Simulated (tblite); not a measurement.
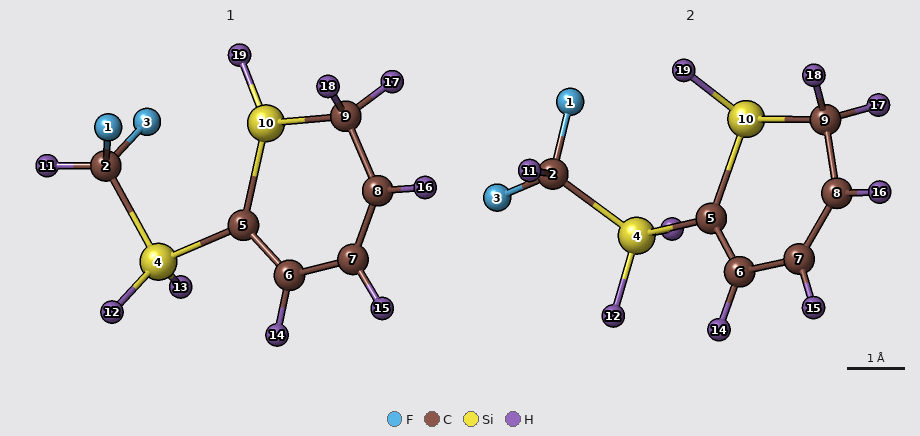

Two geometries of C₆H₉F₂Si₂ (charge +1), drawn at one scale. One is the start of a relaxation, the other its converged end. The picture is a ball-and-stick view, seen at a tilt.

Theory: tblite 0.8.0, GFN2-xTB geometry optimisation, gas phase. 

> Which of the two is the end point?

Structure 1 is the relaxed one. The atom that moves furthest after the best rigid fit is F3 (2.36 Å). Largest moves by element: F 2.36 Å, H 1.50 Å, Si 0.63 Å, C 0.40 Å. Near-neighbour distances that change, for instance: C2–Si4 1.847 → 1.945 Å, Si4–C5 1.856 → 1.920 Å, Si10–H19 1.482 → 1.449 Å, Si4–H13 1.487 → 1.457 Å. Bond angles that change, for instance: C5–Si10–H19 107.6° → 133.4°, C2–Si4–C5 114.7° → 98.0°, H12–Si4–H13 106.4° → 118.3°. Among other motions, torsion angles change about C2–Si4 by about 115°, Si4–C5 by about 40°. Over 169 geometry steps the energy falls by 31.4 kcal/mol.

Timing: the GFN2-xTB geometry optimisation behind this (19 atoms in its input) took 1.8 s of wall time on one thread of Arm Neoverse V1, with a peak memory of 0.18 GiB. The host was shared with other jobs.
